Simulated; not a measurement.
**Ca3Os: one candidate of a structure search**

Aim: relax a trial structure of Ca3Os and see where it ends.

Program: an electronic-structure code. Level of theory: DFT PBE, scalar-relativistic, plane waves, PAW. These are calculated values, not measurements.

## (1) Starting point

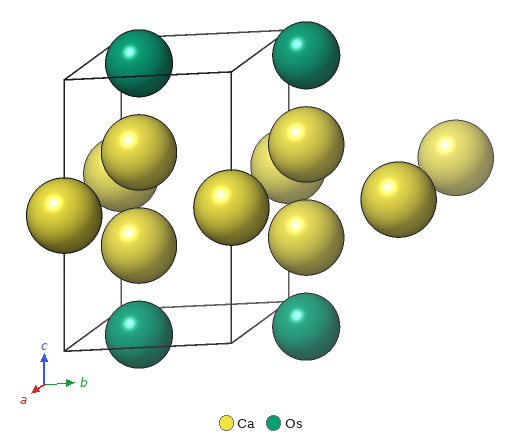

The starting structure, seen slightly off an axis (calcium yellow, osmium teal). 1×2×1 cells are drawn. Atoms on the faces are drawn again on the opposite ones.

Coordinates:

```
Ca Os
1.0
     3.90504    0.00000    0.00000
    -1.95252    3.38186    0.00000
     0.00000    0.00000    6.45811
Ca Os
3 1
Cartesian
  1.9525 1.1273 2.1213
  1.9525 1.1273 4.3369
  0.0000 0.0000 3.2291
  1.9525 1.1273 0.0000
```

The cell is invented: random cell by space group and Wyckoff sites (P-6m2, No. 187). The dimensions are guesses.

## (2) A first look at the guess

Contents of input.yaml:

```yaml
crystal:
  lattice:
    - [3.90503836, 0.0, 0.0]
    - [-1.95251918, 3.38186242, 0.0]
    - [0.0, 0.0, 6.45810634]
  atoms:
    - { symbol: Ca, position: [0.66666667, 0.33333333, 0.32846354] }
    - { symbol: Ca, position: [0.66666667, 0.33333333, 0.67153646] }
    - { symbol: Ca, position: [0.0, 0.0, 0.5] }
    - { symbol: Os, position: [0.66666667, 0.33333333, 0.0] }
basis:
  ecutwfc: 420
kpoints:
  mp_grid: { grid: [6, 6, 4] }
hamiltonian:
  xc: pbe
scf:
  occupations: { method: gaussian, width: 0.1 }
  lower_state_search: "off"
output:
  forces: true
  stress: true
  eigenvalues: true
```

On the command line:

```bash
dft run input.yaml --threads 1 --pin off --max-ram 2560MiB --backend cpu --events-out ev --progress --plain --runs-dir out
```

Output, cut to the lines that bear on the results:

```text
Warning: RAYON_NUM_THREADS=1 ignored (pool sized by the plan → 1); use --threads N
[...]
Pseudopotentials: kind: paw
Pseudopotential: Ca, paw, valence charge 10, recommended cutoff 420 eV (normal), Ca.paw
Pseudopotential: Os, paw, valence charge 16, recommended cutoff 420 eV (normal), Os.paw
Functional definition: PBE
[...]
Crystal: 4 atoms, lattice volume = 85.288 Å³
Basis set: ecut = 420 eV, 1689 PW (Γ), exchange–correlation on 54×54×90 points (8 copies of the dense FFT grid, shifted against one another)
Bands: 28, of which v1, the nominal top of the filled ones, is band 23 counted from 1 (22 counted from 0)
Symmetry: 12 space group operations
Space group: P-6m2 (ITA 187), of the structure as read, at distance tolerance 4.4e-5 Å
k-points: 21 of 144 (time reversal used)
[...]
SCF iter   1: F=—  HF=-16820.204022 eV  |F-HF|=—  |Δ(HF+E_count)|=         —  Δρ=2.78e-2  dr2=1.98e0  ethr=1.77e-3  ⟨swp⟩=7.6  Hψ=2974  notcnv=0
[...]
SCF iter   9: F=-16820.036137 eV  HF=-16820.036137 eV  |F-HF|=1.47e-8  |Δ(HF+E_count)|=   2.62e-8  Δρ=3.41e-6  dr2=2.20e-8  ethr=2.17e-10  ⟨swp⟩=5.1  Hψ=2125  notcnv=0
[...]
SCF converged after 9 iterations
Free energy (F): -16820.036137 eV
[...]
E sigma→0 (E₀):  -16820.022452 eV
Entropy (-TS):   -0.027370 eV (-6.843 meV/atom)
Fermi energy:    11.941354 eV
[...]
--- Forces (eV/Å), atoms counted from 1 ---
  atom   1  Ca     0.00000000     0.00000000    -2.37534707
  atom   2  Ca     0.00000000     0.00000000     2.37534707
  atom   3  Ca     0.00000000     0.00000000     0.00000000
  atom   4  Os    -0.00000000     0.00000000     0.00000000
[...]
--- Stress (GPa, compression-positive) ---
        9.722069       0.000000       0.000000
        0.000000       9.722069       0.000000
        0.000000       0.000000      64.269396
  P = ⅓ Tr σ = 27.9045 GPa (279.045 kbar)
--- Band table (eV; the first three rows and the last of 21) ---
[...]
```

Run time: 3.4 s. Hardware: 1 thread of AMD EPYC 7B13 (Zen 3), shared host; peak memory 0.37 GiB.

From the probe: pressure 27.9 GPa, largest force 2.38 eV/Å, gap on this mesh none (metal). A guess like this is first relaxed loosely on the coarse mesh.

## (3) Coarse relaxation

Changes to input.yaml since step 2:

```diff
@@ -23 +23,6 @@
   eigenvalues: true
+relax:
+  adjacent_minimum: "off"
+  f_tol: 0.04
+  max_steps: 70
+  cell: { stress_tol: 0.4 }
```

On the command line:

```bash
dft run input.yaml --threads 1 --pin off --max-ram 2560MiB --backend cpu --events-out ev --progress --plain --runs-dir out
```

Output:

```text
Warning: RAYON_NUM_THREADS=1 ignored (pool sized by the plan → 1); use --threads N
Engine: dft, x86_64-unknown-linux-gnu
[... 4 set-up lines as earlier in the session ...]
  parameter kappa = 0.804
  parameter beta = 0.06672455060314922
  exchange = pbe_x(kappa = kappa, mu = beta*pi^2/3)
  correlation = pbe_c(beta = beta)
Crystal: 4 atoms, lattice volume = 85.288 Å³
Basis set: ecut = 420 eV, 1689 PW (Γ), exchange–correlation on 54×54×90 points (8 copies of the dense FFT grid, shifted against one another)
Bands: 28, of which v1, the nominal top of the filled ones, is band 23 counted from 1 (22 counted from 0)
[... 2 set-up lines as earlier in the session ...]
k-points: 21 of 144 (time reversal used)
Non-local potential: Ca, projectors of the file, l = 0: 3, l = 1: 2, l = 2: 2
Non-local potential: Os, projectors of the file, l = 0: 3, l = 1: 2, l = 2: 2, l = 3: 1
PAW form: soft (Blöchl's): semilocal exchange-correlation on the pseudo side does not see the compensation charge
PAW one-centre angular grid: Ca, 110 points (default); XC on 64 Gauss nodes
PAW one-centre angular grid: Os, 590 points (default); XC on 64 Gauss nodes
Initial density: superposition of atomic densities (neutral atoms: chi_scale 0, normalization atom), corrected by the library's trained network
Initial wavefunctions: pseudopotential atomic-orbital guess
Functional: x = pbe(κ = 0.804, μ = 0.2195149727645171), c = pbe(β = 0.06672455060314922)
SCF iter   1: F=—  HF=-16820.204022 eV  |F-HF|=—  |Δ(HF+E_count)|=         —  Δρ=2.78e-2  dr2=1.98e0  ethr=1.77e-3  ⟨swp⟩=7.6  Hψ=2974  notcnv=0
preconditioner: auto → Kerker (q_TF=auto, 2.462 Å⁻¹)  [metal: Δε(μ)=0.042 eV  Ē_g=2.967 eV  σ=0.100 eV  W_gap=0.23  n_scr=22 (ndim 8)  ℏωp=15.0 eV  f_vac=0.000  D(μ)=4.78/eV (n_scr^D=36)]
SCF iter   2: F=—  HF=-16820.087116 eV  |F-HF|=—  |Δ(HF+E_count)|=   1.17e-1  Δρ=1.23e-2  dr2=2.16e-1  ethr=1.77e-3  ⟨swp⟩=2.0  Hψ=835  notcnv=0  defer=5
SCF iter   3: F=—  HF=-16820.047624 eV  |F-HF|=—  |Δ(HF+E_count)|=   3.95e-2  Δρ=5.68e-3  dr2=1.07e-1  ethr=4.70e-4  ⟨swp⟩=2.1  Hψ=745  notcnv=0  defer=5
SCF iter   4: F=—  HF=-16820.036944 eV  |F-HF|=—  |Δ(HF+E_count)|=   1.07e-2  Δρ=1.71e-3  dr2=3.15e-3  ethr=2.32e-4  ⟨swp⟩=1.8  Hψ=619  notcnv=0  defer=5
SCF iter   5: F=—  HF=-16820.036153 eV  |F-HF|=—  |Δ(HF+E_count)|=   7.91e-4  Δρ=5.43e-4  dr2=2.70e-4  ethr=6.85e-6  ⟨swp⟩=2.0  Hψ=833  notcnv=0  defer=4
SCF iter   6: F=—  HF=-16820.036084 eV  |F-HF|=—  |Δ(HF+E_count)|=   6.89e-5  Δρ=1.57e-4  dr2=3.47e-5  ethr=5.87e-7  ⟨swp⟩=2.2  Hψ=772  notcnv=0  defer=4
SCF iter   7: F=—  HF=-16820.036137 eV  |F-HF|=—  |Δ(HF+E_count)|=   5.29e-5  Δρ=5.11e-5  dr2=4.13e-6  ethr=7.54e-8  ⟨swp⟩=2.4  Hψ=798  notcnv=0  defer=4
SCF iter   8: F=—  HF=-16820.036137 eV  |F-HF|=—  |Δ(HF+E_count)|=   1.83e-7  Δρ=1.43e-5  dr2=2.91e-7  ethr=8.97e-9  ⟨swp⟩=2.0  Hψ=678  notcnv=0  defer=4
SCF iter   9: F=-16820.036137 eV  HF=-16820.036137 eV  |F-HF|=1.45e-8  |Δ(HF+E_count)|=   2.64e-8  Δρ=3.41e-6  dr2=2.18e-8  ethr=2.17e-10  ⟨swp⟩=5.1  Hψ=2125  notcnv=0
SCF 1 converged in 9 iterations: F = -16820.036137 eV  dr2 = 2.18e-8
relax step   1: F+E_penalty+E_count = -16820.03613666 eV  Δ(F+E_penalty+E_count) = +0.000e0 eV  max|allowed force component| = 2.375e0 eV/Å  Δτ_max = 0.0000 Å  P = +27.905 GPa  Ω = 85.288 Å³  (9 SCF iters, dr2 threshold 1.00e-7 eV, accepted)
[... from here on, the SCF cycles and remarks between the steps are left out ...]
relax step   2: F+E_penalty+E_count = -16821.63329065 eV  Δ(F+E_penalty+E_count) = -1.597e0 eV  max|allowed force component| = 1.962e0 eV/Å  Δτ_max = 0.0279 Å  P = +19.844 GPa  Ω = 90.863 Å³  energy of the carried Pulay correction = -5.914e-4 eV  (8 SCF iters, dr2 threshold 4.00e-7 eV, accepted)
relax step   3: F+E_penalty+E_count = -16822.90343326 eV  Δ(F+E_penalty+E_count) = -1.270e0 eV  max|allowed force component| = 1.671e0 eV/Å  Δτ_max = 0.0508 Å  P = +14.718 GPa  Ω = 96.701 Å³  energy of the carried Pulay correction = -1.172e-3 eV  (9 SCF iters, dr2 threshold 4.00e-7 eV, accepted)
relax step   4: F+E_penalty+E_count = -16824.04557713 eV  Δ(F+E_penalty+E_count) = -1.142e0 eV  max|allowed force component| = 1.252e0 eV/Å  Δτ_max = 0.0786 Å  P = +13.163 GPa  Ω = 101.218 Å³  energy of the carried Pulay correction = -1.597e-3 eV  (8 SCF iters, dr2 threshold 4.00e-7 eV, accepted)
relax step   5: F+E_penalty+E_count = -16824.99771694 eV  Δ(F+E_penalty+E_count) = -9.521e-1 eV  max|allowed force component| = 6.289e-1 eV/Å  Δτ_max = 0.0713 Å  P = +10.489 GPa  Ω = 106.937 Å³  energy of the carried Pulay correction = -2.106e-3 eV  (8 SCF iters, dr2 threshold 4.00e-7 eV, accepted)
relax step   6: F+E_penalty+E_count = -16825.72222985 eV  Δ(F+E_penalty+E_count) = -7.245e-1 eV  max|allowed force component| = 4.373e-1 eV/Å  Δτ_max = 0.0536 Å  P = +7.701 GPa  Ω = 112.328 Å³  energy of the carried Pulay correction = -2.559e-3 eV  (8 SCF iters, dr2 threshold 4.00e-7 eV, accepted)
relax step   7: F+E_penalty+E_count = -16826.27927186 eV  Δ(F+E_penalty+E_count) = -5.570e-1 eV  max|allowed force component| = 3.819e-1 eV/Å  Δτ_max = 0.0512 Å  P = +4.995 GPa  Ω = 116.569 Å³  energy of the carried Pulay correction = -2.899e-3 eV  (10 SCF iters, dr2 threshold 4.00e-7 eV, accepted)
relax step   8: F+E_penalty+E_count = -16826.69370530 eV  Δ(F+E_penalty+E_count) = -4.144e-1 eV  max|allowed force component| = 3.546e-1 eV/Å  Δτ_max = 0.0559 Å  P = +2.357 GPa  Ω = 119.436 Å³  energy of the carried Pulay correction = -3.121e-3 eV  (10 SCF iters, dr2 threshold 4.00e-7 eV, accepted)
relax step   9: F+E_penalty+E_count = -16827.03061576 eV  Δ(F+E_penalty+E_count) = -3.369e-1 eV  max|allowed force component| = 1.789e-1 eV/Å  Δτ_max = 0.0660 Å  P = +0.110 GPa  Ω = 118.770 Å³  energy of the carried Pulay correction = -3.070e-3 eV  (8 SCF iters, dr2 threshold 4.00e-7 eV, accepted)
relax step  10: F+E_penalty+E_count = -16827.37109009 eV  Δ(F+E_penalty+E_count) = -3.405e-1 eV  max|allowed force component| = 2.272e-2 eV/Å  Δτ_max = 0.0668 Å  P = -1.653 GPa  Ω = 112.145 Å³  energy of the carried Pulay correction = -2.544e-3 eV  (11 SCF iters, dr2 threshold 4.00e-7 eV, accepted)
relax step  11: F+E_penalty+E_count = -16827.58501901 eV  Δ(F+E_penalty+E_count) = -2.139e-1 eV  max|allowed force component| = 7.295e-2 eV/Å  Δτ_max = 0.0289 Å  P = -2.235 GPa  Ω = 103.035 Å³  energy of the carried Pulay correction = -1.762e-3 eV  (9 SCF iters, dr2 threshold 4.00e-7 eV, accepted)
relax step  12: F+E_penalty+E_count = -16827.56842762 eV  Δ(F+E_penalty+E_count) = +1.659e-2 eV  max|allowed force component| = 8.145e-1 eV/Å  Δτ_max = 0.0502 Å  P = +2.199 GPa  Ω = 93.024 Å³  energy of the carried Pulay correction = -8.107e-4 eV  (8 SCF iters, dr2 threshold 4.00e-7 eV, rejected (line search))
relax step  13: F+E_penalty+E_count = -16827.62088442 eV  Δ(F+E_penalty+E_count) = -3.587e-2 eV  max|allowed force component| = 1.689e-2 eV/Å  Δτ_max = 0.0044 Å  P = +1.234 GPa  Ω = 96.761 Å³  energy of the carried Pulay correction = -1.178e-3 eV  (9 SCF iters, accepted)
relax step  14: F+E_penalty+E_count = -16827.63065669 eV  Δ(F+E_penalty+E_count) = -9.772e-3 eV  max|allowed force component| = 8.458e-2 eV/Å  Δτ_max = 0.0069 Å  P = -0.007 GPa  Ω = 96.634 Å³  energy of the carried Pulay correction = -1.166e-3 eV  (6 SCF iters, dr2 threshold 4.00e-7 eV, accepted)
relax step  15: F+E_penalty+E_count = -16827.63121834 eV  Δ(F+E_penalty+E_count) = -5.617e-4 eV  max|allowed force component| = 1.249e-3 eV/Å  Δτ_max = 0.0048 Å  P = +0.002 GPa  Ω = 96.709 Å³  energy of the carried Pulay correction = -1.173e-3 eV  (6 SCF iters, dr2 threshold 4.00e-7 eV, accepted)
relax step  16: F+E_penalty+E_count = -16829.03066691 eV  Δ(F+E_penalty+E_count) = -1.399e0 eV  max|allowed force component| = 5.762e-1 eV/Å  Δτ_max = 0.0000 Å  P = +12.119 GPa  Ω = 96.709 Å³  stress off target by 3.40e1 GPa  SCF on the basis re-selected at this cell (its energy is not comparable with the rows above)  (9 SCF iters)
relax step  17: F+E_penalty+E_count = -16829.62079703 eV  Δ(F+E_penalty+E_count) = -5.901e-1 eV  max|allowed force component| = 1.730e-1 eV/Å  Δτ_max = 0.0170 Å  P = +9.253 GPa  Ω = 100.102 Å³  energy of the carried Pulay correction = -3.408e-4 eV  (8 SCF iters, dr2 threshold 4.00e-7 eV, accepted)
relax step  18: F+E_penalty+E_count = -16830.08812539 eV  Δ(F+E_penalty+E_count) = -4.673e-1 eV  max|allowed force component| = 1.872e-2 eV/Å  Δτ_max = 0.0215 Å  P = +6.853 GPa  Ω = 103.415 Å³  energy of the carried Pulay correction = -8.220e-4 eV  (8 SCF iters, dr2 threshold 4.00e-7 eV, accepted)
relax step  19: F+E_penalty+E_count = -16830.44653817 eV  Δ(F+E_penalty+E_count) = -3.584e-1 eV  max|allowed force component| = 6.879e-2 eV/Å  Δτ_max = 0.0234 Å  P = +4.993 GPa  Ω = 106.219 Å³  energy of the carried Pulay correction = -1.358e-3 eV  (8 SCF iters, dr2 threshold 4.00e-7 eV, accepted)
relax step  20: F+E_penalty+E_count = -16830.71423851 eV  Δ(F+E_penalty+E_count) = -2.677e-1 eV  max|allowed force component| = 5.785e-2 eV/Å  Δτ_max = 0.0159 Å  P = +3.423 GPa  Ω = 108.241 Å³  energy of the carried Pulay correction = -1.739e-3 eV  (6 SCF iters, dr2 threshold 4.00e-7 eV, accepted)
relax step  21: F+E_penalty+E_count = -16830.89935318 eV  Δ(F+E_penalty+E_count) = -1.851e-1 eV  max|allowed force component| = 1.728e-2 eV/Å  Δτ_max = 0.0128 Å  P = +2.096 GPa  Ω = 109.510 Å³  energy of the carried Pulay correction = -1.948e-3 eV  (6 SCF iters, dr2 threshold 4.00e-7 eV, accepted)
relax step  22: F+E_penalty+E_count = -16830.99192699 eV  Δ(F+E_penalty+E_count) = -9.257e-2 eV  max|allowed force component| = 1.670e-2 eV/Å  Δτ_max = 0.0136 Å  P = +0.830 GPa  Ω = 110.819 Å³  energy of the carried Pulay correction = -2.160e-3 eV  (6 SCF iters, dr2 threshold 4.00e-7 eV, accepted)
relax step  23: F+E_penalty+E_count = -16831.00548294 eV  Δ(F+E_penalty+E_count) = -1.356e-2 eV  max|allowed force component| = 1.508e-2 eV/Å  Δτ_max = 0.0104 Å  P = +0.016 GPa  Ω = 112.269 Å³  energy of the carried Pulay correction = -2.421e-3 eV  (7 SCF iters, dr2 threshold 4.00e-7 eV, accepted)
relax step  24: F+E_penalty+E_count = -16831.04703618 eV  Δ(F+E_penalty+E_count) = -4.155e-2 eV  max|allowed force component| = 8.612e-3 eV/Å  Δτ_max = 0.0000 Å  P = +0.587 GPa  Ω = 112.269 Å³  stress off target by 1.55e0 GPa  SCF on the basis re-selected at this cell (its energy is not comparable with the rows above)  (6 SCF iters)
relax step  25: F+E_penalty+E_count = -16831.05356496 eV  Δ(F+E_penalty+E_count) = -6.529e-3 eV  max|allowed force component| = 9.196e-3 eV/Å  Δτ_max = 0.0071 Å  P = +0.122 GPa  Ω = 113.625 Å³  energy of the carried Pulay correction = -1.032e-4 eV  (7 SCF iters, dr2 threshold 4.00e-7 eV, accepted)
relax step  26: F+E_penalty+E_count = -16831.05366370 eV  Δ(F+E_penalty+E_count) = -9.874e-5 eV  max|allowed force component| = 8.932e-3 eV/Å  Δτ_max = 0.0000 Å  P = +0.120 GPa  Ω = 113.625 Å³  stress off target by 3.41e-1 GPa  SCF on the basis re-selected at this cell (its energy is not comparable with the rows above)  (6 SCF iters)
basis re-selected at this cell: Δ(F+E_penalty+E_count) = -9.874e-5 eV, ΔP = -0.002 GPa vs the last step (what re-selecting the basis moved, of the pressure what is left beyond the Pulay correction that the steps carried, after the strain that the cell walked since its last selection, with what the two solves' SCF thresholds leave and, on support functions, any second-order correction that the steps lacked; it is no measure of the basis error at this ecutwfc). This SCF's stress stands 3.41e-1 GPa from its target on what of the cell is left free (relax.cell.stress_tol is 4.00e-1 GPa) and its largest allowed force component is 8.93e-3 eV/Å (relax.f_tol is 4.00e-2 eV/Å): within both
SCF converged after 6 iterations
Free energy (F): -16831.053664 eV
Harris-Foulkes:  -16831.053664 eV  (|F-HF|=1.09e-11)
Internal energy: -16831.034846 eV  (E = F + TS)
E sigma→0 (E₀):  -16831.044255 eV
Entropy (-TS):   -0.018818 eV (-4.705 meV/atom)
Fermi energy:    8.557209 eV
--- Per-component energies (eV) ---
  E_band       = -704.595573
  E_kinetic    = 1399.282411
  E_local      = -4710.962997  (includes V_loc(G=0)·N_el)
  E_nonlocal   = 190.709130
  E_hartree    = 1806.639941
  E_xc         = -675.346786
  E_vxc        = -793.359282  (∫ρ·V_xc dr)
  E_paw        = -11587.017955  (= ΣΔE_a)
  E_vpaw       = -403.544600  (= ΣTr[D̂ρ^β])
  E_aug_tail   = -0.000090  (compensation charges beyond the density's cutoff)
  E_ewald      = -3254.338499
  E_smearing   = -0.018818  (= −TS)
  E_closure    = 0.000000  (closes the sum)
  Σ components = -16831.053664   (vs F -16831.053664, Δ=0.00e0)
--- Forces (eV/Å), atoms counted from 1 ---
  atom   1  Ca     0.00000000    -0.00000000    -0.00893195
  atom   2  Ca     0.00000000     0.00000000     0.00893195
  atom   3  Ca     0.00000000     0.00000000     0.00000000
  atom   4  Os    -0.00000000     0.00000000     0.00000000
  max |Σ_I F_I| component: 4.55e-18 eV/Å
--- Stress (GPa, compression-positive) ---
        0.008982      -0.000000       0.000000
       -0.000000       0.008982       0.000000
        0.000000       0.000000       0.340543
  P = ⅓ Tr σ = 0.1195 GPa (1.195 kbar)
--- Band table (eV; the first three rows and the last of 21) ---
  k-point 0: bands = ["-76.4255", "-35.9165", "-35.9165", "-35.6366", "-32.8205", "-32.2860", "-32.2718", "-13.7932", "-13.6501", "-13.6501", "-13.2735", "-13.2064", "-13.1700", "-13.1700", "-13.1687", "-13.1687", "3.5380", "4.8561", "5.6085", "7.0594", "7.7328", "7.9106", "7.9106", "8.7244", "8.7244", "8.8546", "10.1951", "10.6552"]
[... 3 lines left out ...]
--- Relaxed structure (23 steps of the walk, 22 accepted, 3 SCFs on fresh bases) ---
  F+E_penalty+E_count = -16831.05366370 eV   max|allowed force component| = 8.932e-3 eV/Å   (the final SCF, on the basis selected at the relaxed cell)
  cell:  # Å, volume = 113.6246 Å³
    - [3.3484421309870087, 1.7655394183839996e-33, 0.0]
    - [-1.6742210654935044, 2.89983594853685, 0.0]
    - [0.0, 0.0, 11.701896775638943]
  atoms:
    - { symbol: Ca, position: [0.6666666666666666, 0.3333333333333333, 0.22317467177812983] }
    - { symbol: Ca, position: [0.6666666666666666, 0.3333333333333333, 0.7768253282218699] }
    - { symbol: Ca, position: [-4.62592928305783e-17, 9.251858400679531e-18, 0.49999999999999994] }
    - { symbol: Os, position: [0.6666666666666666, 0.3333333333333333, 9.401412498139238e-19] }
```

Wall time 95 s (1 thread of AMD EPYC 7B13 (Zen 3), shared host); peak memory 0.44 GiB.

Step by step:

| step | energy from step 1 (eV/cell) | largest force component (eV/Å) | pressure (GPa) | volume (Å³) |
| --- | --- | --- | --- | --- |
| 1 | 0.0000 | 2.3753 | 27.90 | 85.29 |
| 2 | -1.5972 | 1.9615 | 19.84 | 90.86 |
| 3 | -2.8673 | 1.6706 | 14.72 | 96.70 |
| 4 | -4.0094 | 1.2522 | 13.16 | 101.22 |
| 5 | -4.9616 | 0.6289 | 10.49 | 106.94 |
| 6 | -5.6861 | 0.4373 | 7.70 | 112.33 |
| 7 | -6.2431 | 0.3819 | 5.00 | 116.57 |
| 8 | -6.6576 | 0.3546 | 2.36 | 119.44 |
| 9 | -6.9945 | 0.1789 | 0.11 | 118.77 |
| 10 | -7.3350 | 0.0227 | -1.65 | 112.14 |
| 11 | -7.5489 | 0.0730 | -2.23 | 103.04 |
| 12 | -7.5323 | 0.8145 | 2.20 | 93.02 |
| 13 | -7.5847 | 0.0169 | 1.23 | 96.76 |
| 14 | -7.5945 | 0.0846 | -0.01 | 96.63 |
| 15 | -7.5951 | 0.0012 | 0.00 | 96.71 |
| 16 | -8.9945 | 0.5762 | 12.12 | 96.71 |
| 17 | -9.5847 | 0.1729 | 9.25 | 100.10 |
| 18 | -10.0520 | 0.0187 | 6.85 | 103.42 |
| 19 | -10.4104 | 0.0688 | 4.99 | 106.22 |
| 20 | -10.6781 | 0.0578 | 3.42 | 108.24 |
| 21 | -10.8632 | 0.0173 | 2.10 | 109.51 |
| 22 | -10.9558 | 0.0167 | 0.83 | 110.82 |
| 23 | -10.9693 | 0.0151 | 0.02 | 112.27 |
| 24 | -11.0109 | 0.0086 | 0.59 | 112.27 |
| 25 | -11.0174 | 0.0092 | 0.12 | 113.62 |
| 26 | -11.0175 | 0.0089 | 0.12 | 113.62 |

Step 1 is the start. Steps 16, 24, 26 each repeat the geometry before them on a plane-wave basis chosen anew, so the energy can jump there without any move. Step 12 was tried and not accepted.

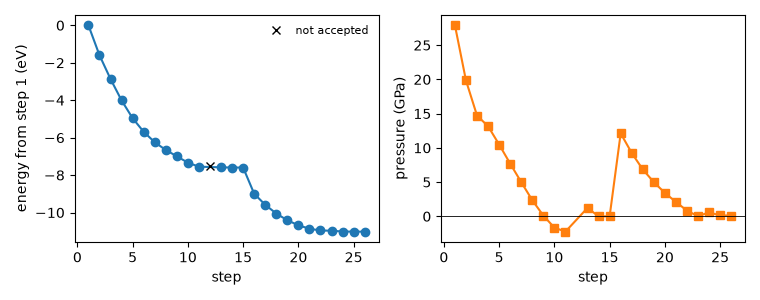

Energy and pressure along the relaxation.

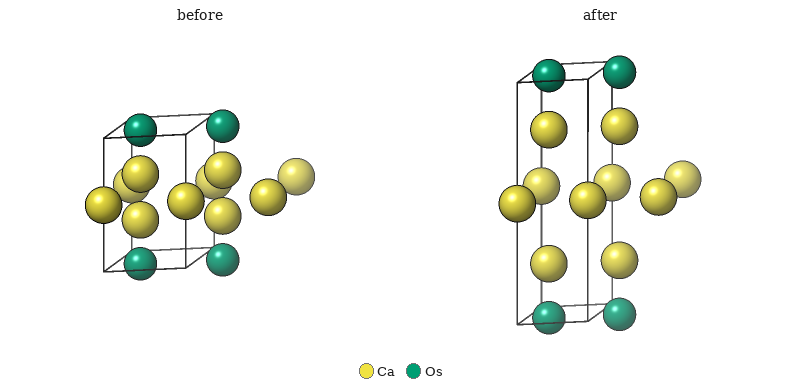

The structure before (left) and after (right) the relaxation, drawn at the same scale.

|  | before | after | change |
| --- | --- | --- | --- |
| a (Å) | 3.905 | 3.348 | -14.3 % |
| b (Å) | 3.905 | 3.348 | -14.3 % |
| c (Å) | 6.458 | 11.702 | +81.2 % |
| volume (Å³/atom) | 21.32 | 28.41 | +33.2 % |
| shortest distance (Å) | 2.121 | 2.612 | +23.1 % |
| space group (0.01 Å) | P-6m2 | P-6m2 | same |

Forces and stress were held to the start's 12 operations: a distortion of lower symmetry was not tested.

[end of part 1 of 2]
